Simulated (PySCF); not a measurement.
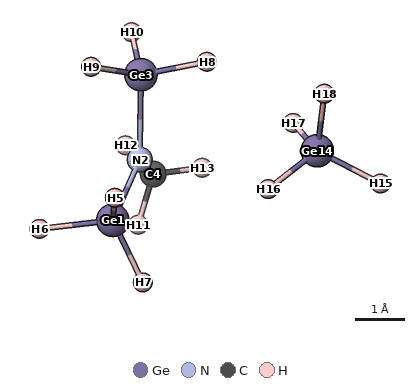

Figure 1. The structure (ball-and-stick view, seen at a tilt; atoms are numbered from 1 in the order of the input). Sticks mark near contacts. Bond lengths as drawn: C–H 1.07 to 1.12 Å, C–N 1.46 Å, Ge–H 1.42 to 1.56 Å and Ge–N 1.79 to 1.82 Å.

# Excited-state calculation of CH₁₃Ge₃N

- system: CH₁₃Ge₃N, SMILES C[N]([GeH3])[GeH3].[GeH4]
- method: TDDFT CAM-B3LYP/def2-SVP, vertical, gas phase, core orbitals frozen in the response (PySCF 2.14.0)

The geometry comes from this level: GFN2-xTB, MD frame.

Log:
```
coarse grid: 64688 points
cycle   1  E = -6330.9964176230  dE = -1.653e+00  |g| = 7.201e-01  |ddm| = 3.949e+00
cycle   2  E = -6330.9766166149  dE =  1.980e-02  |g| = 7.979e-01  |ddm| = 9.983e-01
cycle   3  E = -6331.0634689886  dE = -8.685e-02  |g| = 9.014e-02  |ddm| = 5.880e-01
cycle   4  E = -6331.0650428797  dE = -1.574e-03  |g| = 3.122e-02  |ddm| = 1.047e-01
cycle   5  E = -6331.0652277216  dE = -1.848e-04  |g| = 2.336e-03  |ddm| = 2.924e-02
cycle   6  E = -6331.0652293582  dE = -1.637e-06  |g| = 5.878e-04  |ddm| = 4.232e-03
final grid: 131152 points
cycle   7  E = -6331.0652189007  dE = -6.444e-08  |g| = 5.012e-04  |ddm| = 1.491e-03
cycle   8  E = -6331.0652189083  dE = -7.592e-09  |g| = 4.776e-04  |ddm| = 8.693e-04
cycle   9  E = -6331.0652189617  dE = -5.338e-08  |g| = 5.063e-05  |ddm| = 4.321e-04
cycle  10  E = -6331.0652189622  dE = -5.020e-10  |g| = 1.101e-05  |ddm| = 5.063e-05
converged SCF energy = -6331.0652189622

Static polarisability (au): isotropic 97.086, principal 92.014 98.227 101.018

Singlet excitations
state   eV       nm        f      main configurations
  1   5.7270    216.5   0.00025   H->L 0.95
  2   6.7770    182.9   0.03276   H->L+1 0.79
  3   6.9660    178.0   0.01574   H->L+3 0.64, H->L+5 0.10
  4   7.0912    174.8   0.01140   H->L+4 0.55, H->L+3 0.10, H->L+2 0.10

== part 1 alone, relaxed ==
coarse grid: 47384 points
cycle   1  E = -4251.7934657425  dE = -1.002e+00  |g| = 6.221e-01  |ddm| = 3.438e+00
cycle   2  E = -4251.7697794748  dE =  2.369e-02  |g| = 7.205e-01  |ddm| = 9.224e-01
cycle   3  E = -4251.8470621001  dE = -7.728e-02  |g| = 8.514e-02  |ddm| = 5.512e-01
cycle   4  E = -4251.8484677913  dE = -1.406e-03  |g| = 2.763e-02  |ddm| = 9.422e-02
cycle   5  E = -4251.8486070122  dE = -1.392e-04  |g| = 2.290e-03  |ddm| = 2.468e-02
cycle   6  E = -4251.8486084457  dE = -1.434e-06  |g| = 5.463e-04  |ddm| = 3.984e-03
final grid: 96624 points
cycle   7  E = -4251.8485798991  dE = -5.733e-08  |g| = 4.353e-04  |ddm| = 1.325e-03
cycle   8  E = -4251.8485799071  dE = -8.014e-09  |g| = 4.133e-04  |ddm| = 7.908e-04
cycle   9  E = -4251.8485799494  dE = -4.228e-08  |g| = 5.132e-05  |ddm| = 3.818e-04
cycle  10  E = -4251.8485799500  dE = -6.057e-10  |g| = 1.318e-05  |ddm| = 5.412e-05
converged SCF energy = -4251.8485799500

Static polarisability (au): isotropic 69.550, principal 61.495 70.185 76.970

Singlet excitations
state   eV       nm        f      main configurations
  1   5.8244    212.9   0.00240   H->L 0.97
  2   7.0090    176.9   0.00029   H->L+1 0.97
  3   7.4192    167.1   0.01731   H->L+3 0.90
  4   7.5861    163.4   0.04938   H->L+2 0.97

== part 2 alone, relaxed ==
coarse grid: 17304 points
cycle   1  E = -2079.2240680805  dE = -7.587e-01  |g| = 3.465e-01  |ddm| = 1.876e+00
cycle   2  E = -2079.2259346366  dE = -1.867e-03  |g| = 3.352e-01  |ddm| = 3.148e-01
cycle   3  E = -2079.2359075243  dE = -9.973e-03  |g| = 6.060e-03  |ddm| = 1.474e-01
cycle   4  E = -2079.2359234676  dE = -1.594e-05  |g| = 1.374e-03  |ddm| = 1.813e-02
cycle   5  E = -2079.2359240085  dE = -5.409e-07  |g| = 1.600e-04  |ddm| = 2.567e-03
final grid: 34528 points
cycle   6  E = -2079.2359090223  dE = -1.094e-08  |g| = 1.384e-04  |ddm| = 5.615e-04
cycle   7  E = -2079.2359090230  dE = -6.330e-10  |g| = 1.419e-04  |ddm| = 1.970e-04
cycle   8  E = -2079.2359090248  dE = -1.787e-09  |g| = 3.985e-06  |ddm| = 5.928e-05
cycle   9  E = -2079.2359090248  dE = -1.910e-11  |g| = 1.190e-06  |ddm| = 2.229e-05
converged SCF energy = -2079.2359090248

Static polarisability (au): isotropic 27.586, principal 27.581 27.585 27.591

Singlet excitations
state   eV       nm        f      main configurations
  1   9.8790    125.5   0.00000   H-1->L 0.49, H->L+1 0.49
  2   9.8794    125.5   0.00000   H->L+2 0.49, H-2->L 0.49
  3   9.8814    125.5   0.00000   H-1->L+2 0.48, H-2->L+1 0.48
  4  10.1354    122.3   0.00000   H-2->L 0.35, H->L+2 0.28, H-1->L+1 0.15
```

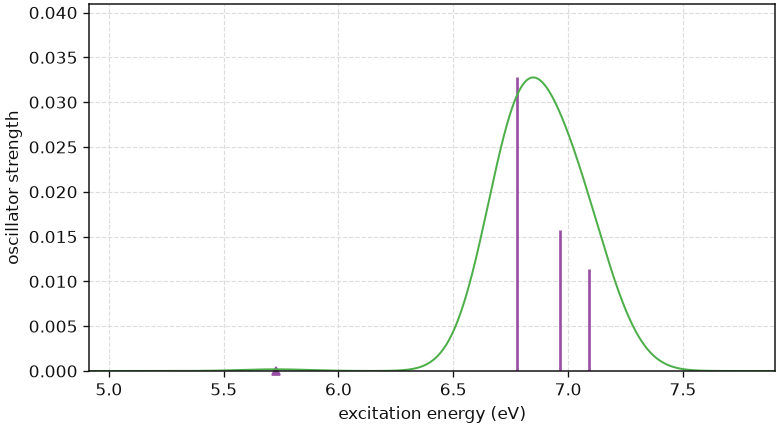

Figure 2. Computed excitations as sticks (degenerate states added up, dark ones marked on the axis), with a Gaussian envelope of 0.35 eV full width at half maximum, scaled to the tallest. Of the 4 states the lowest lies at 5.73 eV (f = 0.000); the strongest line is at 6.78 eV, or 183 nm (f = 0.033).

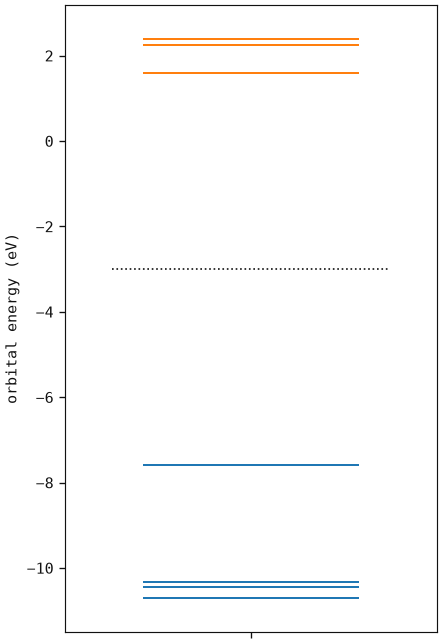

Figure 3. Orbital energies near the frontier; the dotted line parts filled from empty levels, and levels within 0.02 eV of each other stand side by side. Highest filled −7.59 eV, lowest empty 1.60 eV, 9.19 eV apart.

This output came from the following input.

Input:
```
{"job": {"kind": "uv", "xc": "CAM-B3LYP", "basis": "def2-SVP", "nstates": 4, "ntriplets": 0}, "charge": 0, "multiplicity": 1, "parts": [{"atoms": "0-12", "charge": 0, "multiplicity": 1}, {"atoms": "13-17", "charge": 0, "multiplicity": 1}]}
Ge     0.383231    -0.673481    -2.178275
N     -0.639225     0.230077    -1.027192
Ge    -1.562480    -0.605603     0.306773
C     -0.935327     1.651042    -1.218445
H      0.742801    -1.969902    -1.648813
H     -0.542004    -1.010815    -3.390118
H      1.436232     0.208152    -2.711089
H     -0.702486    -0.516495     1.500844
H     -1.793968    -1.994455    -0.163586
H     -2.829184     0.159534     0.655362
H     -0.533975     1.973413    -2.212131
H     -1.996198     1.874122    -1.273318
H     -0.565149     2.317137    -0.461581
Ge     1.996426     0.666767     1.794567
H      3.180451     1.459871     2.203804
H      2.180504    -0.058093     0.592676
H      0.721649     1.428270     1.706960
H      1.756379    -0.406951     2.858964
```

The first line tells a small driver script what to run in PySCF; the rest is the geometry in Å.

Launch command:
```bash
OMP_NUM_THREADS=1 python <driver script> task.json out
```

Summary:

| quantity | value |
| --- | --- |
| outcome | converged |
| total energy | −6331.065219 hartree |
| HOMO | −7.59 eV |
| LUMO | 1.60 eV |
| dipole moment | 0.52 D |
| mean polarisability | 97.09 a.u. |
| lowest excitation | 5.73 eV |
| hardware | 1 CPU thread, shared host |
| wall time | 49 s |
| peak memory | 0.95 GiB |

Remarks:

Spin–orbit coupling is left out, which matters for the heavy atoms.

Hardware used: one thread of Arm Neoverse V2. The machine was shared with other jobs.
